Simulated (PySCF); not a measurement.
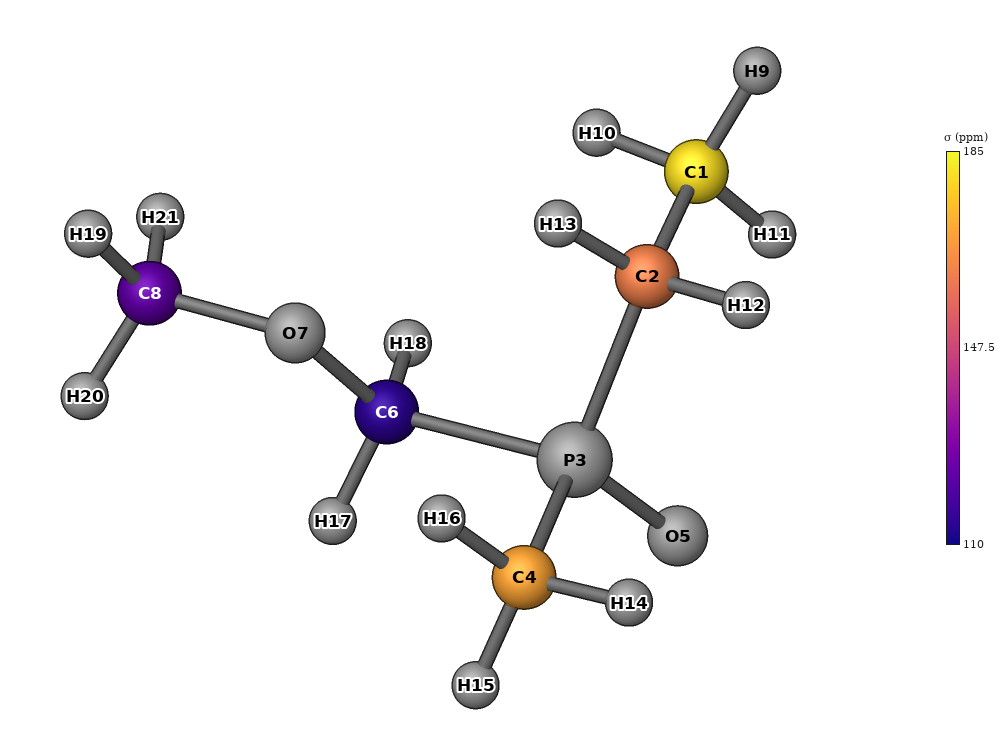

Atoms are coloured by their isotropic NMR shieldings (C only, the others grey). The geometry was computed by an optimisation with GFN2-xTB. No frequency run is at hand to confirm it as a minimum. Properties computed with GIAO PBE0/pcSseg-1 NMR shielding, non-relativistic, gas phase (PySCF 2.14.0).

List the isotropic NMR shieldings of the C atoms.

| atom | σ (ppm) |
| --- | --- |
| C1 | 180.4 |
| C2 | 162.1 |
| C4 | 169.5 |
| C6 | 114.2 |
| C8 | 123.5 |

The geometry is semi-empirical. Around P such bond lengths and angles can be off by a tenth of an ångström or more and by several degrees, and values that hang on the shape move with them.

Timing: the PBE0/pcSseg-1 NMR shielding run behind this (21 atoms in its input) took 99 s of wall time on one thread (processor not recorded).
